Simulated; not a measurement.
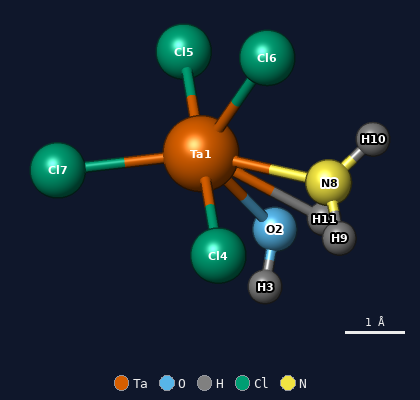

Figure 1. The input geometry (ball-and-stick view, seen at a tilt; atoms are numbered from 1 in the order of the input). Sticks mark near contacts.

Run report: TaNH$_{4}$Cl$_{4}$O, geometry relaxation (part 1 of 2)

System: TaNH$_{4}$Cl$_{4}$O.
Method: RKS PBE/def2-SVP.

The input holds or restrains some coordinates. It belongs to a series of runs on one base structure; here: pulled along the bonds that form and break, towards end B. Figures and captions count atoms from 1; the log counts them from 0 in places.

**The input**
```yaml
crystal:
  periodic: [false, false, false]
  atoms:
    - { symbol: Ta, position_ang: [0.0, 0.0, 0.0] }
    - { symbol: O, position_ang: [2.37, 0.0, 0.0] }
    - { symbol: H, position_ang: [2.7071, -0.5308, 0.7903] }
    - { symbol: Cl, position_ang: [0.0, 0.0, 2.47] }
    - { symbol: Cl, position_ang: [0.0, 0.0, -2.47] }
    - { symbol: Cl, position_ang: [-1.235, 2.139, 0.0] }
    - { symbol: Cl, position_ang: [-1.235, -2.139, 0.0] }
    - { symbol: "N", position_ang: [0.7757, 1.9227, 1.3241] }
    - { symbol: H, position_ang: [1.1193, 1.7788, 2.3165] }
    - { symbol: H, position_ang: [0.7664, 2.8951, 0.9022] }
    - { symbol: H, position_ang: [1.9581, 1.1538, 0.7945] }
basis:
  gaussian: { orbitals: def2-SVP }
hamiltonian:
  xc: pbe
relax:
  f_tol: 0.15
  max_steps: 25
  restrain:
    - { distance: [0, 7], at: 2.16, k: 30.0 }
    - { distance: [10, 1], at: 1.01, k: 30.0 }
    - { distance: [0, 1], at: 3.22, k: 30.0 }
    - { distance: [10, 7], at: 2.26, k: 30.0 }
output:
  orbitals: {}
```

Command:
```bash
dft run input.yaml --threads 4 --pin off --max-ram 5120MiB --backend cpu --events-out ev --progress --plain --runs-dir out
```

**What the program printed**
```
The last accepted step is kept in [file] (removed where the run ends without a failure and the disk answers)
Engine: dft, x86_64-unknown-linux-gnu
Functional definition: PBE
  parameter kappa = 0.804
  parameter beta = 0.06672455060314922
  exchange = pbe_x(kappa = kappa, mu = beta*pi^2/3)
  correlation = pbe_c(beta = beta)
1631 factors; their error is unknown
mean field evaluation 1: about -55190.7959 eV, gradient 8.3e1 eV
mean field evaluation 2: about -54820.6840 eV, gradient 3.2e2 eV
mean field evaluation 4: about -55194.8306 eV, gradient 7.0e1 eV
mean field evaluation 8: about -55206.3688 eV, gradient 2.3e0 eV
mean field evaluation 16: about -55206.2905 eV, gradient 8.2e-2 eV
mean field evaluation 32: about -55201.1501 eV, gradient 1.3e1 eV
mean field -55206.29056459 eV, -2028.7937580810 hartree, gradient 2.3e-5 eV, S^2 0.000000; 2 other end points of the search recorded, 0 dependent functions left out
the calculation of the forces begins
reference -55206.29062823 eV, -2028.7937604195 hartree; 50, 50 occupied and 102, 102 virtual orbitals, 1631 factors
relax step   1: F+E_penalty+E_count = -55206.29056459 eV  Δ(F+E_penalty+E_count) = +0.000e0 eV  max|allowed force component| = 5.136e0 eV/Å  E_restraint = 23.74260938 eV  max|allowed force component, restraints' pulls added| = 2.204e1 eV/Å  Δτ_max = 0.0000 Å  (75 SCF iters, accepted)
  distance Ta 0 - N 7 = 2.4600 Å
  distance H 10 - O 1 = 1.4602 Å
  distance Ta 0 - O 1 = 2.3700 Å
  distance H 10 - N 7 = 1.5066 Å
these checks for a lower state are left out or cut short: starts, cluster_reference, orbital_swaps, neighbouring_geometries, increment
1631 factors; their error is unknown
mean field -55206.15697163 eV, -2028.7888486301 hartree, gradient 7.3e-6 eV, S^2 0.000000; 0 other end points of the search recorded, 0 dependent functions left out
[... from here on the field's lines of each further geometry are left out, up to the last ...]
relax step   2: F+E_penalty+E_count = -55206.15697163 eV  Δ(F+E_penalty+E_count) = +1.336e-1 eV  max|allowed force component| = 3.895e0 eV/Å  E_restraint = 10.07283363 eV  max|allowed force component, restraints' pulls added| = 1.451e1 eV/Å  Δτ_max = 0.1948 Å  (46 SCF iters, accepted)
relax step   3: F+E_penalty+E_count = -55206.58844242 eV  Δ(F+E_penalty+E_count) = -4.315e-1 eV  max|allowed force component| = 3.333e0 eV/Å  E_restraint = 2.89410049 eV  max|allowed force component, restraints' pulls added| = 7.437e0 eV/Å  Δτ_max = 0.1948 Å  (45 SCF iters, accepted)
relax step   4: F+E_penalty+E_count = -55207.86544006 eV  Δ(F+E_penalty+E_count) = -1.277e0 eV  max|allowed force component| = 2.473e0 eV/Å  E_restraint = 0.32211746 eV  max|allowed force component, restraints' pulls added| = 3.510e0 eV/Å  Δτ_max = 0.1951 Å  (47 SCF iters, accepted)
relax step   5: F+E_penalty+E_count = -55208.95264904 eV  Δ(F+E_penalty+E_count) = -1.087e0 eV  max|allowed force component| = 1.344e0 eV/Å  E_restraint = 0.06014949 eV  max|allowed force component, restraints' pulls added| = 1.344e0 eV/Å  Δτ_max = 0.1948 Å  (39 SCF iters, accepted)
relax step   6: F+E_penalty+E_count = -55209.49032704 eV  Δ(F+E_penalty+E_count) = -5.377e-1 eV  max|allowed force component| = 1.240e0 eV/Å  E_restraint = 0.03983275 eV  max|allowed force component, restraints' pulls added| = 6.749e-1 eV/Å  Δτ_max = 0.1949 Å  (38 SCF iters, accepted)
relax step   7: F+E_penalty+E_count = -55209.82395147 eV  Δ(F+E_penalty+E_count) = -3.336e-1 eV  max|allowed force component| = 1.145e0 eV/Å  E_restraint = 0.04499995 eV  max|allowed force component, restraints' pulls added| = 5.962e-1 eV/Å  Δτ_max = 0.1950 Å  (38 SCF iters, accepted)
relax step   8: F+E_penalty+E_count = -55210.04481841 eV  Δ(F+E_penalty+E_count) = -2.209e-1 eV  max|allowed force component| = 1.200e0 eV/Å  E_restraint = 0.04609990 eV  max|allowed force component, restraints' pulls added| = 5.042e-1 eV/Å  Δτ_max = 0.2000 Å  (38 SCF iters, accepted)
relax step   9: F+E_penalty+E_count = -55210.19054962 eV  Δ(F+E_penalty+E_count) = -1.457e-1 eV  max|allowed force component| = 1.160e0 eV/Å  E_restraint = 0.04332591 eV  max|allowed force component, restraints' pulls added| = 3.419e-1 eV/Å  Δτ_max = 0.1948 Å  (37 SCF iters, accepted)
relax step  10: F+E_penalty+E_count = -55210.29987172 eV  Δ(F+E_penalty+E_count) = -1.093e-1 eV  max|allowed force component| = 1.122e0 eV/Å  E_restraint = 0.04457752 eV  max|allowed force component, restraints' pulls added| = 2.745e-1 eV/Å  Δτ_max = 0.2000 Å  (35 SCF iters, accepted)
relax step  11: F+E_penalty+E_count = -55210.37020393 eV  Δ(F+E_penalty+E_count) = -7.033e-2 eV  max|allowed force component| = 1.038e0 eV/Å  E_restraint = 0.04160886 eV  max|allowed force component, restraints' pulls added| = 6.164e-1 eV/Å  Δτ_max = 0.1911 Å  (35 SCF iters, accepted)
relax step  12: F+E_penalty+E_count = -55210.42141493 eV  Δ(F+E_penalty+E_count) = -5.121e-2 eV  max|allowed force component| = 9.709e-1 eV/Å  E_restraint = 0.04046450 eV  max|allowed force component, restraints' pulls added| = 7.637e-1 eV/Å  Δτ_max = 0.1956 Å  (37 SCF iters, accepted)
relax step  13: F+E_penalty+E_count = -55210.41037299 eV  Δ(F+E_penalty+E_count) = +1.104e-2 eV  max|allowed force component| = 1.346e0 eV/Å  E_restraint = 0.03786881 eV  max|allowed force component, restraints' pulls added| = 1.052e0 eV/Å  Δτ_max = 0.1950 Å  (36 SCF iters, rejected (line search))
relax step  14: F+E_penalty+E_count = -55210.45769297 eV  Δ(F+E_penalty+E_count) = -3.628e-2 eV  max|allowed force component| = 1.180e0 eV/Å  E_restraint = 0.04393058 eV  max|allowed force component, restraints' pulls added| = 6.546e-1 eV/Å  Δτ_max = 0.0949 Å  (31 SCF iters, accepted)
relax step  15: F+E_penalty+E_count = -55210.47951467 eV  Δ(F+E_penalty+E_count) = -2.182e-2 eV  max|allowed force component| = 1.195e0 eV/Å  E_restraint = 0.04422395 eV  max|allowed force component, restraints' pulls added| = 4.643e-1 eV/Å  Δτ_max = 0.1000 Å  (33 SCF iters, accepted)
relax step  16: F+E_penalty+E_count = -55210.49951275 eV  Δ(F+E_penalty+E_count) = -2.000e-2 eV  max|allowed force component| = 1.455e0 eV/Å  E_restraint = 0.04425096 eV  max|allowed force component, restraints' pulls added| = 2.319e-1 eV/Å  Δτ_max = 0.1441 Å  (37 SCF iters, accepted)
the calculation of the forces begins
reference -55210.50970367 eV, -2028.9488085822 hartree; 50, 50 occupied and 102, 102 virtual orbitals, 1631 factors
relax step  17: F+E_penalty+E_count = -55210.50963738 eV  Δ(F+E_penalty+E_count) = -1.012e-2 eV  max|allowed force component| = 1.225e0 eV/Å  E_restraint = 0.04768193 eV  max|allowed force component, restraints' pulls added| = 1.062e-1 eV/Å  Δτ_max = 0.0920 Å  (33 SCF iters, accepted)
```

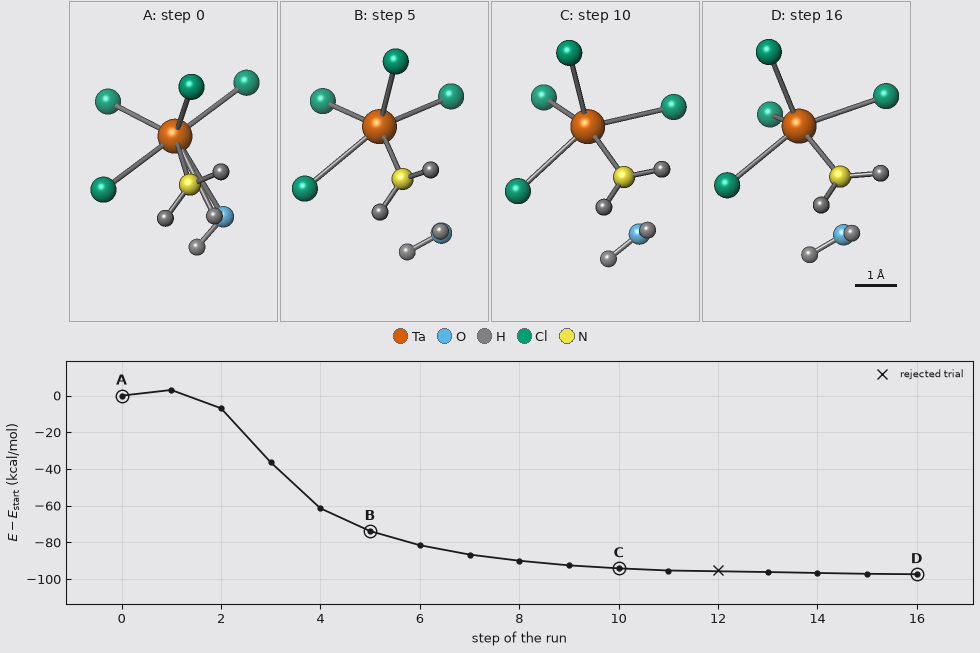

Figure 2. Frames of the restrained relaxation (ball-and-stick view, seen at an oblique angle) above the curves, on which the letters mark them (the first geometry is step 0 here and step 1 in the log).

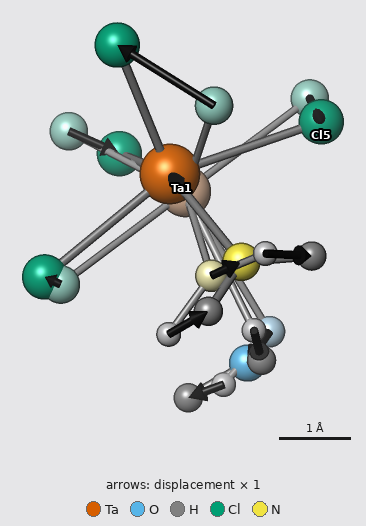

Figure 3. Start (faint) and end (solid) with the displacements as black arrows, at true length (ball-and-stick view, seen at an oblique angle). The two geometries are laid on each other by the best rigid fit. The atom that moves furthest after the best rigid fit is Cl6 (1.66 Å). By element the largest moves are Cl 1.66 Å, H 0.88 Å, Ta 0.72 Å, O 0.60 Å, N 0.48 Å. Distances before and after: Ta1–O2 2.370 → 3.208 Å, Ta1–H11 2.408 → 2.976 Å, O2–H11 1.460 → 0.994 Å, Ta1–N8 2.460 → 2.108 Å. New bonds form: O2–H11 (1.46 → 0.99 Å). Bonds break: Ta1–O2 (2.37 → 3.21 Å). Among the angles that change: Cl6–Ta1–N8 58.7° → 108.0°, Cl5–Ta1–N8 122.6° → 83.1°, Cl4–Ta1–N8 57.4° → 82.3°. Over 16 geometry steps the energy falls by 97.3 kcal/mol. Largest force component: 5.1 eV/Å at the start, 1.2 eV/Å at the end. The line search rejected the trial step at point 12 (counted from 0) and went back. (Atoms are counted from 1 in the order of the input.)

```
  distance Ta 0 - N 7 = 2.1076 Å
  distance H 10 - O 1 = 0.9935 Å
  distance Ta 0 - O 1 = 3.2075 Å
  distance H 10 - N 7 = 2.2591 Å
1631 factors; their error is unknown
mean field -55210.50963738 eV, -2028.9488061461 hartree, gradient 1.2e-5 eV, S^2 0.000000; 1 other end points of the search recorded, 0 dependent functions left out
the calculation of the forces begins
reference -55210.50970367 eV, -2028.9488085822 hartree; 50, 50 occupied and 102, 102 virtual orbitals, 1631 factors
Total energy: -55210.50970367 eV, -2028.9488085822 hartree
Atom 0 at    -0.446319     0.480392     0.304752 Å, force     1.225016     1.079746     0.480286 eV/Å
Atom 1 at     2.633258    -0.416438     0.304755 Å, force    -0.413100     0.540217     0.069714 eV/Å
Atom 2 at     2.629788    -0.921101     1.140534 Å, force    -0.011767     0.019652     0.028354 eV/Å
Atom 3 at    -0.203536    -0.164766     2.551667 Å, force     0.012310    -0.018126     0.041495 eV/Å
Atom 4 at     0.110153     1.218606    -1.831922 Å, force     0.026027     0.017353    -0.068810 eV/Å
Atom 5 at    -2.586490     1.281389     0.405122 Å, force     0.031434    -0.011473    -0.003702 eV/Å
Atom 6 at    -0.627887    -1.736633    -0.392586 Å, force     0.028164    -0.012192     0.000998 eV/Å
Atom 7 at     0.854877     2.026805     0.902486 Å, force    -0.968488    -1.221287    -0.456093 eV/Å
Atom 8 at     1.097672     2.215111     1.880388 Å, force     0.018331     0.032392    -0.012399 eV/Å
Atom 9 at     1.251164     2.714321     0.253772 Å, force     0.014067     0.021383     0.020533 eV/Å
Atom 10 at     2.513919     0.521914     0.608633 Å, force     0.038007    -0.447664    -0.100375 eV/Å
Dipole moment:     0.290347     0.417676     0.394813 e Å
```

**Trajectory as extended XYZ (Å, eV, eV/Å), 17 frames, from step=1 to step=17**
```
11
Properties=species:S:1:pos:R:3:forces:R:3 step=1 energy=-55206.29057
Ta    0.0000    0.0000    0.0000    0.6262   2.3847   0.9018
O     2.3700    0.0000    0.0000   -2.5157   0.1151   1.7153
H     2.7071   -0.5308    0.7903   -0.3963   0.3560  -1.0089
Cl    0.0000    0.0000    2.4700   -1.1229  -3.4036   0.2387
Cl    0.0000    0.0000   -2.4700    0.2332  -0.0021   1.8167
Cl   -1.2350    2.1390    0.0000   -1.3833  -1.8787  -1.5683
Cl   -1.2350   -2.1390    0.0000    1.0331   1.8275   0.1807
N     0.7757    1.9227    1.3241    5.1358  -0.4782  -1.8931
H     1.1193    1.7788    2.3165   -0.6672   0.8151  -1.0418
H     0.7664    2.8951    0.9022    0.4276  -0.8627   0.6834
H     1.9581    1.1538    0.7945   -1.3704   1.1269  -0.0245
11
Properties=species:S:1:pos:R:3:forces:R:3 step=2 energy=-55206.15697
Ta   -0.1534    0.0871    0.0509    1.4523   2.1572   0.7509
O     2.5111    0.0626    0.0359   -2.7023   1.6652   1.9854
H     2.7108   -0.5381    0.7969    0.1051   0.0091  -0.3247
Cl   -0.0157   -0.0416    2.4765   -0.9432  -3.1028   0.2924
Cl    0.0018    0.0007   -2.4442    0.1840   0.0719   1.9538
Cl   -1.2614    2.1260   -0.0204   -2.3227  -0.9708  -1.7074
Cl   -1.2239   -2.1166    0.0027    0.6048   1.6413   0.2231
N     0.6962    1.9262    1.3205    3.8947  -0.3178  -0.9830
H     1.1070    1.7867    2.2984   -0.6039   0.6167  -1.4253
H     0.7689    2.8899    0.9058    0.1387  -0.6341   0.5105
H     2.0851    1.0366    0.7045    0.1925  -1.1359  -1.2759
11
Properties=species:S:1:pos:R:3:forces:R:3 step=3 energy=-55206.58844
Ta   -0.2610    0.1735    0.1003    2.0945   1.0425   0.7845
O     2.6250    0.1095    0.0710   -1.9513   1.1403   1.3532
H     2.7175   -0.5425    0.8006    0.2663  -0.0954  -0.1132
Cl   -0.0281   -0.0868    2.4821   -0.7695  -2.7537   0.3412
Cl    0.0046    0.0030   -2.4112    0.1524   0.2055   2.0726
Cl   -1.3103    2.1235   -0.0489   -3.3333   0.5018  -1.9921
Cl   -1.2186   -2.0909    0.0068    0.3917   1.5327   0.2437
N     0.6120    1.9317    1.3212    3.2339  -0.5059  -0.3688
H     1.0984    1.7928    2.2723   -0.6403   0.4130  -1.6200
H     0.7668    2.8829    0.9109   -0.1380  -0.4437   0.3398
H     2.2204    0.9230    0.6225    0.6935  -1.0371  -1.0410
11
Properties=species:S:1:pos:R:3:forces:R:3 step=4 energy=-55207.86544
Ta   -0.3334    0.2719    0.1695    1.8118   0.7830   0.3890
O     2.7610    0.1076    0.0885   -0.5847  -0.9275   0.0338
H     2.7406   -0.5615    0.8065    0.3054  -0.1365  -0.1504
Cl   -0.0567   -0.2096    2.4984   -0.4291  -1.6642   0.1402
Cl    0.0139    0.0205   -2.3023    0.2231   0.3557   1.9045
Cl   -1.4767    2.1627   -0.1428   -2.4726   0.3730  -1.2492
Cl   -1.2069   -2.0135    0.0224    0.1760   1.2917   0.2751
N     0.5886    1.9156    1.2936    1.9181  -0.8782  -0.8554
H     1.0817    1.7973    2.2156   -0.4627   0.1016  -0.8913
H     0.7480    2.8722    0.9172   -0.2682  -0.3032   0.1293
H     2.3665    0.8565    0.5611   -0.2171   1.0047   0.2744
```

The PBE/def2-SVP relaxation behind this (11 atoms in its input) took 29 s of wall time on 4 threads of Intel Xeon 6975P-C (Granite Rapids), with a peak memory of 0.28 GiB. The host was shared with other jobs. The program was a development build.
